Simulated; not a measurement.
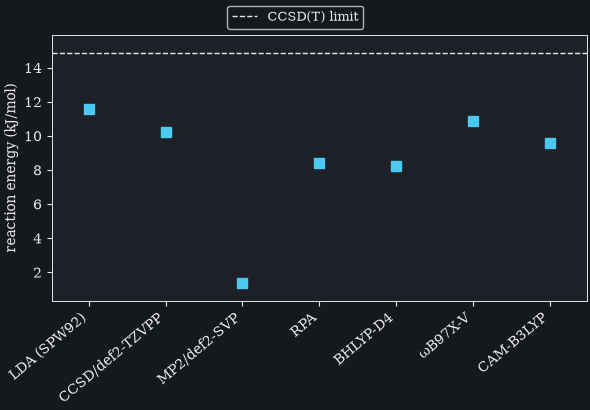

Electronic reaction energy of CH₃NaS (C[S][Na]) + SiSbH₅O ([OH][SbH][SiH3]) → CH₇OSbSi (C[O][SbH][SiH3]) + NaHS ([Na][SH]) (SMILES in brackets) at several levels (functionals in def2-TZVPP unless a basis is named), isolated molecules at PBE0-D4 triple-zeta geometries, minima by their frequencies, no zero-point or thermal terms. The line is frozen-core CCSD(T) at the basis limit (MP2 extrapolated from triple and quadruple zeta, plus CCSD(T) less MP2 in a smaller set). RPA holds a correlation term that converges slowly with the basis, so part of the distance to the limit is basis error. No dispersion term is added to CAM-B3LYP. The distance of CCSD/def2-TZVPP and MP2/def2-SVP to the limit includes basis error. Core potentials past Kr.

### What range do the values span, the line included?

From 1.4 kJ/mol (MP2/def2-SVP) to 14.8 kJ/mol (CCSD(T) limit).

### Give the values.

```tsv
level	kJ/mol	less CCSD(T) limit
LDA (SPW92)	11.6	−3.3
CCSD/def2-TZVPP	10.2	−4.6
MP2/def2-SVP	1.4	−13.5
RPA	8.4	−6.4
BHLYP-D4	8.3	−6.6
ωB97X-V	10.8	−4.0
CAM-B3LYP	9.6	−5.3
CCSD(T) limit	14.8	0.0
```

Known limits of this run: outer-core shells are correlated without core-valence functions, which makes the correlated values less sure; spin-orbit coupling is left out, and with Sb it can shift these values; one conformer of each flexible molecule.
